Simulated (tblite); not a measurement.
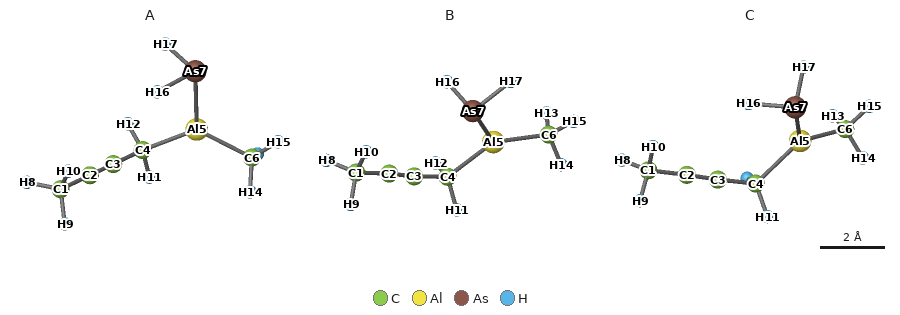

3 geometries from one relaxation of C5H10AlAs, in shuffled order. The picture is a ball-and-stick view, seen from a free direction.

Theory: tblite, GFN2-xTB geometry optimisation, gas phase. 

> Order the frames from highest to lowest energy.

A, C, B. They are steps 0, 185, 255, at +0.292 eV, +0.053 eV relative to the last. The atom that moves furthest after the best rigid fit is H17 (2.32 Å). By element the largest moves are H 2.32 Å, As 1.59 Å, C 0.86 Å, Al 0.45 Å. Near-neighbour distances that change, for instance: As7–H17 1.570 → 1.518 Å, C4–Al5 1.981 → 2.030 Å, As7–H16 1.555 → 1.514 Å, Al5–As7 2.447 → 2.418 Å. Among the angles between lasting bonds that change: C3–C4–Al5 110.6° → 101.1°, Al5–As7–H16 91.9° → 83.2°, C6–Al5–As7 120.0° → 126.9°. Among other motions, groups turn about Al5–As7 by about 120°, C4–Al5 by about 55°. Over 255 geometry steps the energy falls by 0.292 eV.

Time and hardware: the GFN2-xTB geometry optimisation behind this (17 atoms in its input) took 3.6 s of wall time on one thread of Arm Neoverse N1, with a peak memory of 0.18 GiB. The host was shared with other jobs, which can slow a run.
